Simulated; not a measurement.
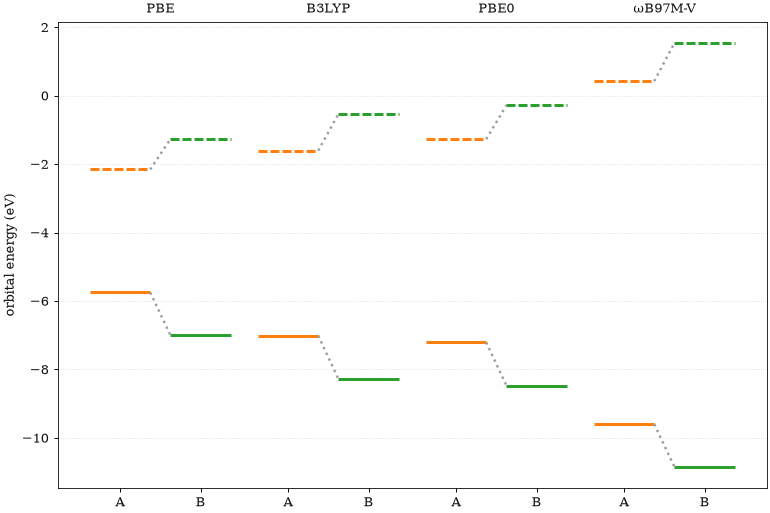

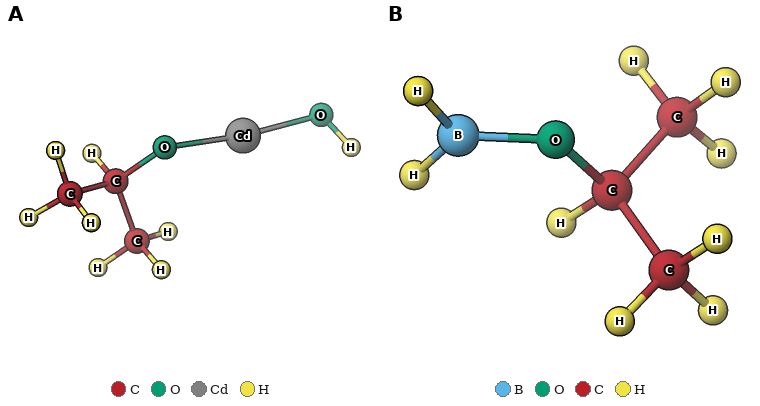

One change: A, C₃H₈CdO₂ (SMILES CC(C)[O][Cd][OH]), becomes B, C₃H₉BO (SMILES BOC(C)C). CdHO (bound through Cd) on O is replaced by BH₂. HOMO (solid) and LUMO (dashed) computed in def2-TZVPP at PBE0-D4/def2-TZVP geometries, both minima by their frequencies, gas phase. Empty levels above zero depend strongly on the basis.

> What does the change do to HOMO and LUMO?

PBE: the HOMO falls by 1.25 eV, the LUMO rises by 0.89 eV, and the separation goes from 3.59 to 5.73 eV. B3LYP: the HOMO falls by 1.27 eV, the LUMO rises by 1.07 eV, and the separation goes from 5.41 to 7.74 eV. PBE0: the HOMO falls by 1.26 eV, the LUMO rises by 0.99 eV, and the separation goes from 5.94 to 8.19 eV. ωB97M-V: the HOMO falls by 1.24 eV, the LUMO rises by 1.11 eV, and the separation goes from 10.02 to 12.38 eV.

> Do the functionals agree on the effect?

They agree on the direction for both levels; the HOMO shift lies between −1.27 and −1.24 eV and the LUMO shift between 0.89 and 1.11 eV, while the separations themselves differ by up to 6.7 eV between functionals.

Caveats: core potentials past krypton; one conformer of each flexible molecule.
